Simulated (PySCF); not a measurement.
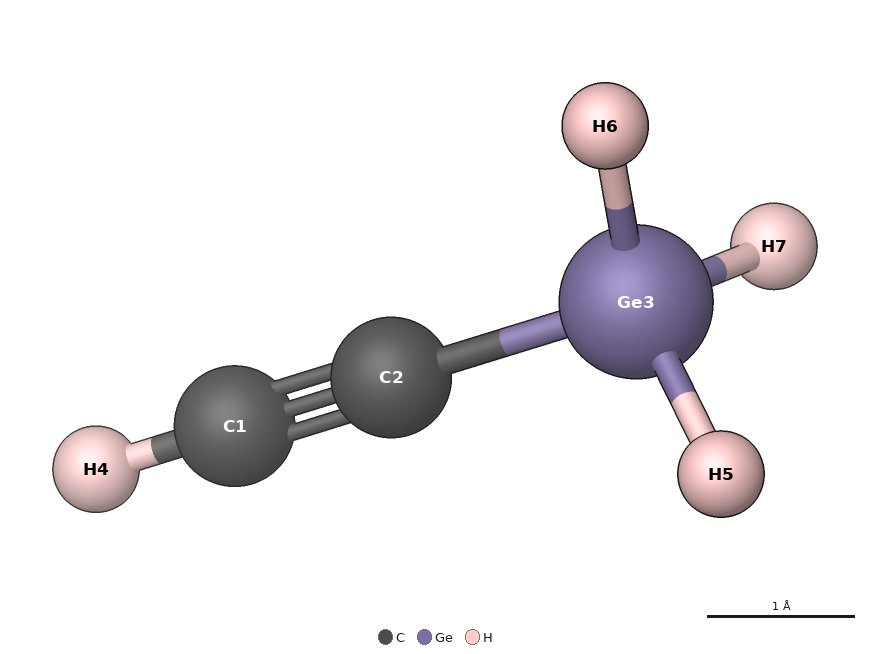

The view is orthographic, and the bar gives the scale. The computed structure is the end point of a PBE0-D3(BJ)/def2-SVP optimisation. No frequency run is at hand to confirm it as a minimum.

Give an XYZ file in the frame of the picture: x to the right, y up, z towards the viewer, origin at the mean of the atomic positions.

```xyz
7
C2H4Ge
C   -1.78  -0.55  -0.77
C   -0.70  -0.22  -0.31
Ge   0.97   0.30   0.42
H   -2.73  -0.84  -1.18
H    1.55  -0.88   1.21
H    0.76   1.51   1.35
H    1.92   0.68  -0.73
```

Cost: the PBE0-D3(BJ)/def2-SVP geometry optimisation behind this (7 atoms in its input) took 11 s of wall time on one thread (processor not recorded).
